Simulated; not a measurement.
# Screening of a field by nine layers of CaF₂(110)

Nine layers of CaF₂(110) in a weak electric field along the normal (PBEsol in the unnamed code), with the atoms relaxed in the field. The curve is the change of the local field over that of the applied one, averaged over planes and then over 1.9 Å along z; ticks mark the 9 atomic layers.

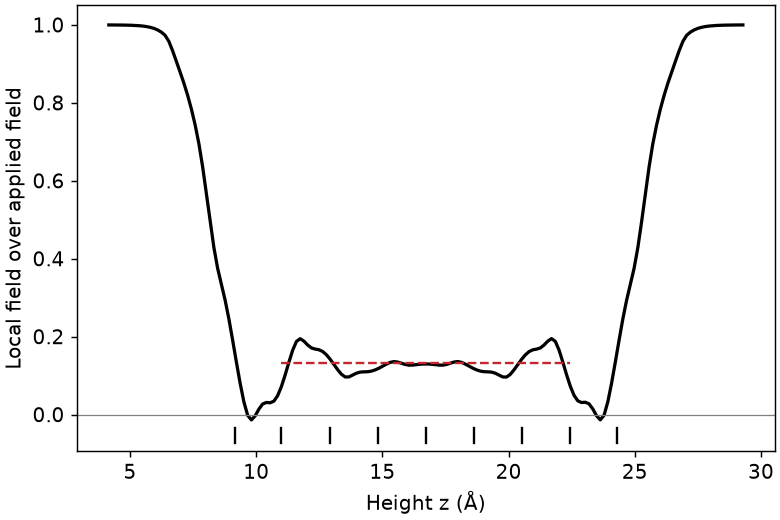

At the edges of the plot the field comes close to the applied one. In the middle it averages 0.13 of the applied field (dashed), whose inverse, about 7.5, is a rough figure for the permittivity of the interior across the layers, from electrons and atoms together.

Values given without a source come from calculations.

Measured cost of this study's runs, whether or not they are used above (unnamed code, relaxation of atoms, PBEsol, CaF2, 27 atoms, k-mesh 8×6×1, cutoff 420 eV): 2 runs, 76 to 83 s each, on 16 threads of Arm Neoverse V1, shared host.
